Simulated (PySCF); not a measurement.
Input

```
{"job": {"kind": "nmr", "xc": "PBE0", "basis": "pcSseg-1"}, "charge": 0, "multiplicity": 1}
C     -1.603946    -0.849876     0.696961
C     -0.774394    -0.596291    -0.561171
C     -1.536924    -1.068295    -1.796983
Si    -0.272545     1.236563    -0.725498
N      0.492989     1.802653     0.745612
B      1.589022     1.333499     1.476001
Si     2.630930    -0.235707     0.938316
H     -2.543748    -0.301472     0.654726
H     -1.061750    -0.536754     1.587034
H     -1.836380    -1.909855     0.795592
H      0.135569    -1.200366    -0.482782
H     -0.943366    -0.923914    -2.696401
H     -2.465300    -0.512334    -1.911342
H     -1.784243    -2.126010    -1.716781
H      0.641273     1.431035    -1.857367
H     -1.457833     2.095212    -0.865840
H      0.045096     2.630062     1.113802
H      1.856033     1.939781     2.455045
H      4.028894    -0.220372     1.407639
H      2.103310    -1.514435     1.456525
H      2.748392    -0.456180    -0.516625
```

Launched as:

```sh
OMP_NUM_THREADS=1 python probes_run.py task.json out
```

Geometry: GFN2-xTB.

Method: PySCF 2.14.0, PBE0/pcSseg-1, SCF density, gas phase, non-relativistic.

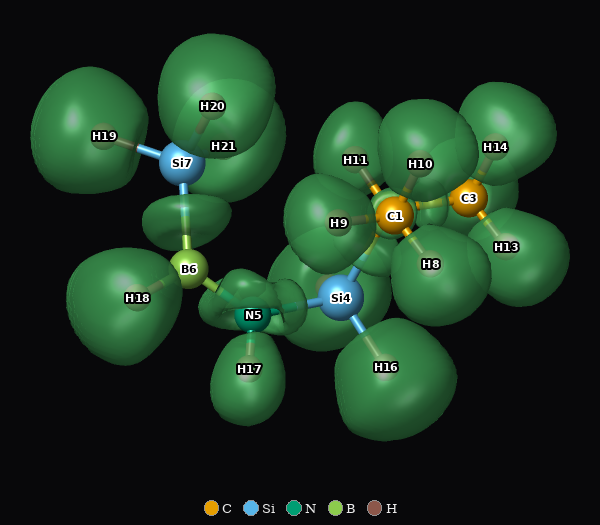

C3H14BNSi2 (SMILES CC(C)[SiH2]NB[SiH3]). Isosurface of the electron localisation function at 0.8 (green), seen across its widest extent. Core shells and regions of very low density are left out.

Question: Where are the electrons localised?

Answer: At this value the surface marks out one region between bonded B–Si atoms (shared pairs), two regions between bonded C–C atoms (shared pairs), one region between bonded C–Si atoms (shared pairs), 14 regions around hydrogen nuclei and one region on N in which the atom's valence shell and bonds are merged.

Values along some short contacts:
B–N (1.40 Å): the ELF peaks at about 0.90 between the atoms (a polar covalent bond). C–C (1.53 Å): the ELF peaks at about 0.95 between the atoms, as expected for a covalent bond.

The PBE0/pcSseg-1 NMR shielding run behind this (21 atoms in its input) needed 2.3 min (wall time) on one thread of Intel Xeon at 2.5 GHz, with a peak memory of 0.92 GiB. The host was shared, so the time is rough.
